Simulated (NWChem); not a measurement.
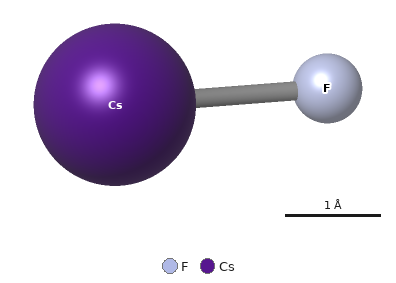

**Figure 1.** The input geometry (ball-and-stick view, seen at a tilt). Sticks mark near contacts. Bond lengths as drawn: Cs–F 2.35 Å.

## Single-point calculation of CsF (charge +1)

- system: CsF, charge +1, multiplicity 2
- method: TPSSh/SBKJC-VDZ, UKS, core potentials SBKJC-VDZ (NWChem 7.3.0)

The geometry is that of the parent species in another charge or spin state.

Input file
```
start csf
memory stack 880 mb heap 220 mb global 1100 mb
charge 1

geometry noautosym nocenter noautoz
  F        0.000000       0.000000       0.000000
  Cs       0.000000       0.000000       2.345351
end

basis spherical bse
  * library SBKJC-VDZ
end

ecp bse
  F library SBKJC-VDZ
  Cs library SBKJC-VDZ
end

dft
  xc xctpssh
  mult 2
  grid fine
  convergence energy 1e-08
  iterations 100
  mulliken
  print low
end

task dft energy
```

Launch command:
```bash
nwchem csf.nw > csf.out
```

What the program printed
```
Northwest Computational Chemistry Package (NWChem) 7.3.0
             --------------------------------------------------------

           Job information
           ---------------

    nwchem branch   = 7.3.0
    use scalapack   = T
    input           = csf.nw
    prefix          = csf.
    data base       = ./csf.db
    status          = startup
    nproc           =        1

           Memory information
           ------------------

    heap     =     28835840 doubles =      220.0 Mbytes
    stack    =    115343357 doubles =      880.0 Mbytes
    global   =    144179200 doubles =     1100.0 Mbytes (distinct from heap & stack)
    total    =    288358397 doubles =     2200.0 Mbytes
    verify   = yes
    hardfail = no

           Directory information
           ---------------------

  0 permanent = .
  0 scratch   = .

                                NWChem Input Module
                                -------------------

 Scaling coordinates for geometry "geometry" by  1.889725989
 (inverse scale =  0.529177249)

                             Geometry "geometry" -> ""
                             -------------------------

 Output coordinates in angstroms (scale by  1.889725989 to convert to a.u.)

  No.       Tag          Charge          X              Y              Z
 ---- ---------------- ---------- -------------- -------------- --------------
    1 F                    9.0000     0.00000000     0.00000000     0.00000000
    2 Cs                  55.0000     0.00000000     0.00000000     2.34535100

      Atomic Mass
      -----------

      F                 18.998400
      Cs               132.905100

 Effective nuclear repulsion energy (a.u.)     111.6859430656

            Nuclear Dipole moment (a.u.)
            ----------------------------
        X                 Y               Z
 ---------------- ---------------- ----------------
     0.0000000000     0.0000000000   243.7638905373

            XYZ format geometry
            -------------------
     2
 geometry
 F                     0.00000000     0.00000000     0.00000000
 Cs                    0.00000000     0.00000000     2.34535100

 ==============================================================================
                                internuclear distances
 ------------------------------------------------------------------------------
       center one      |      center two      | atomic units |  angstroms
 ------------------------------------------------------------------------------
    2 Cs               |   1 F                |     4.43207  |     2.34535
 ------------------------------------------------------------------------------
                         number of included internuclear distances:          1
 ==============================================================================

 Summary of "ao basis" -> "" (spherical)
 ------------------------------------------------------------------------------
       Tag                 Description            Shells   Functions and Types
 ---------------- ------------------------------  ------  ---------------------
 *                         SBKJC-VDZ                  on all atoms

                 ECP       "ecp basis" -> "" (cartesian)
                -----
  [basis functions not shown]

                                 NWChem DFT Module
                                 -----------------

                      Basis "ao basis" -> "ao basis" (spherical)
                      -----
  [basis functions not shown]

 Summary of "ao basis" -> "ao basis" (spherical)
 ------------------------------------------------------------------------------
       Tag                 Description            Shells   Functions and Types
 ---------------- ------------------------------  ------  ---------------------
 F                         SBKJC-VDZ                 4        8   2s2p
 Cs                        SBKJC-VDZ                 4        8   2s2p

  Caching 1-el integrals
   Time after variat. SCF:      0.1

     ---------------------------------------------
      Total Density - Mulliken Population Analysis
     ---------------------------------------------

    Atom       Charge   Shell Charges
 -----------   ------   -------------------------------------------------------
    1 F    7     7.00   1.88  4.99  0.12  0.01
    2 Cs   1    -0.00  -0.00 -0.00  0.00  0.00

     --------------------------------------------
      Spin Density - Mulliken Population Analysis
     --------------------------------------------

    Atom       Charge   Shell Charges
 -----------   ------   -------------------------------------------------------
    1 F    7     1.00   0.00  1.00  0.00  0.00
    2 Cs   1     0.00   0.00  0.00  0.00 -0.00
   Time prior to 1st pass:      0.1

           Memory utilization after 1st SCF pass:
           Heap Space remaining (MW):        0.00                 630
          Stack Space remaining (MW):      115.34           115343084

   convergence    iter        energy       DeltaE   RMS-Dens  Diis-err    time
 ---------------- ----- ----------------- --------- --------- ---------  ------
 d= 0,ls=0.0,diis     1    -23.3328400164 -2.49D+01  9.53D-02  1.40D+00     0.3
                                                     8.56D-02  1.17D+00
 d= 0,ls=0.0,diis     2    -23.3038333574  2.90D-02  4.54D-02  2.16D+00     0.5
                                                     4.19D-02  1.65D+00
 d= 0,ls=0.0,diis     3    -24.0581185358 -7.54D-01  6.01D-04  2.32D-04     0.8
                                                     4.01D-04  1.28D-04
 d= 0,ls=0.0,diis     4    -24.0582015570 -8.30D-05  9.85D-06  1.11D-08     1.1
                                                     2.31D-05  2.37D-07
 d= 0,ls=0.0,diis     5    -24.0582016358 -7.88D-08  2.37D-06  4.16D-10     1.3
                                                     4.56D-06  4.41D-09
 d= 0,ls=0.0,diis     6    -24.0582016379 -2.15D-09  3.12D-07  3.80D-11     1.6
                                                     2.73D-07  5.38D-12

         Total DFT energy =      -24.058201637915
      One electron energy =      -42.410892632346
           Coulomb energy =       21.357591146183
    Exchange-Corr. energy =       -4.584297326418
 Nuclear repulsion energy =        1.579397174665

 Numeric. integr. density =        7.000000141003

     Total iterative time =      1.6s

     ---------------------------------------------
      Total Density - Mulliken Population Analysis
     ---------------------------------------------

    Atom       Charge   Shell Charges
 -----------   ------   -------------------------------------------------------
    1 F    7     7.00   1.53  3.94  0.47  1.05
    2 Cs   1     0.00   0.00  0.00 -0.00 -0.00

     --------------------------------------------
      Spin Density - Mulliken Population Analysis
     --------------------------------------------

    Atom       Charge   Shell Charges
 -----------   ------   -------------------------------------------------------
    1 F    7     1.00   0.02  0.84 -0.02  0.16
    2 Cs   1    -0.00  -0.00 -0.00  0.00  0.00

     -------------------------------------------
      Total Density - Lowdin Population Analysis
     -------------------------------------------

    Atom       Charge   Shell Charges
 -----------   ------   -------------------------------------------------------
    1 F    7     6.98   1.34  3.76  0.64  1.24
    2 Cs   1     0.02   0.01  0.01  0.00  0.00

     ------------------------------------------
      Spin Density - Lowdin Population Analysis
     ------------------------------------------

    Atom       Charge   Shell Charges
 -----------   ------   -------------------------------------------------------
    1 F    7     1.00   0.01  0.80 -0.01  0.20
    2 Cs   1    -0.00  -0.00 -0.00 -0.00  0.00

     --------------------------
     Expectation value of S2:
     --------------------------
      <S2> =      0.7504 (Exact =     0.7500)

 Task  times  cpu:        1.6s     wall:        1.6s
 Total times  cpu:        1.6s     wall:        1.6s
```

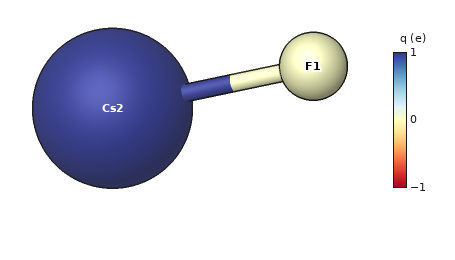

**Figure 2.** Löwdin charges, as the colour of each atom (ball-and-stick view, seen at a tilt; atoms are numbered from 1 in the order of the input). By element: F +0.02 and Cs +0.98 e.

Results in brief

- outcome: converged
- total energy: −24.058202 hartree
- ⟨S²⟩: 0.750
- hardware: 1 thread of Intel Xeon @ 2.50GHz (Skylake/Cascade Lake), 16 GiB of memory available, shared host
- wall time: 2.2 s
- peak memory: 0.11 GiB
